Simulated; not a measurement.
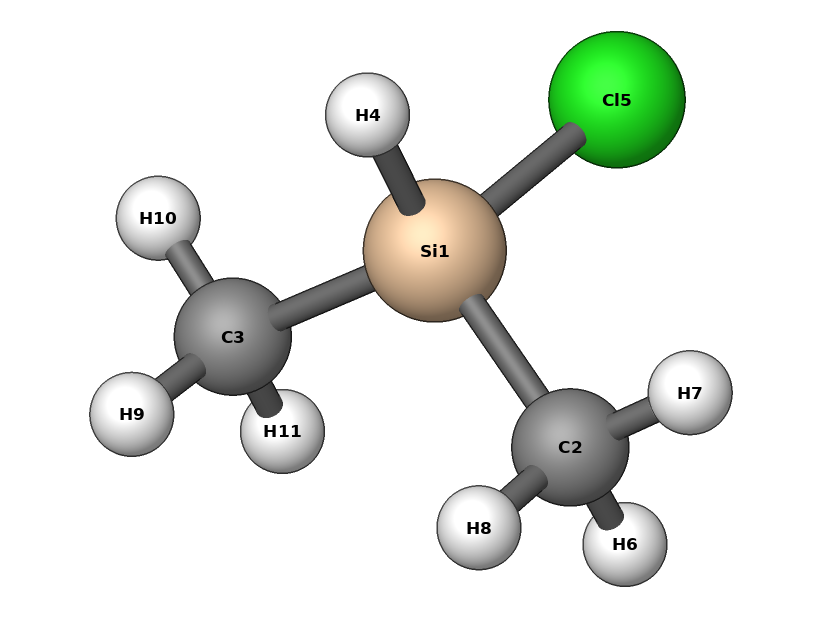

The questions are on Mulliken charges. Computed geometry: PBE0-D4/def2-TZVP optimisation. Properties computed with RKS PBE0-D4/def2-TZVP.

Give the Mulliken charges atom by atom.

```json
{"atom": "Si1", "value (e)": "0.42"}
{"atom": "C2", "value (e)": "−0.48"}
{"atom": "C3", "value (e)": "−0.48"}
{"atom": "H4", "value (e)": "−0.03"}
{"atom": "Cl5", "value (e)": "−0.28"}
{"atom": "H6", "value (e)": "0.14"}
{"atom": "H7", "value (e)": "0.15"}
{"atom": "H8", "value (e)": "0.14"}
{"atom": "H9", "value (e)": "0.14"}
{"atom": "H10", "value (e)": "0.15"}
{"atom": "H11", "value (e)": "0.14"}
```

Mulliken values depend strongly on the basis set and can even reverse the polarity of a bond.

The PBE0-D4/def2-TZVP vibrational analysis behind this (11 atoms in its input) took 2.7 min on 8 threads of Intel Xeon at 2.5 GHz. The host was shared, and the program was a development build.
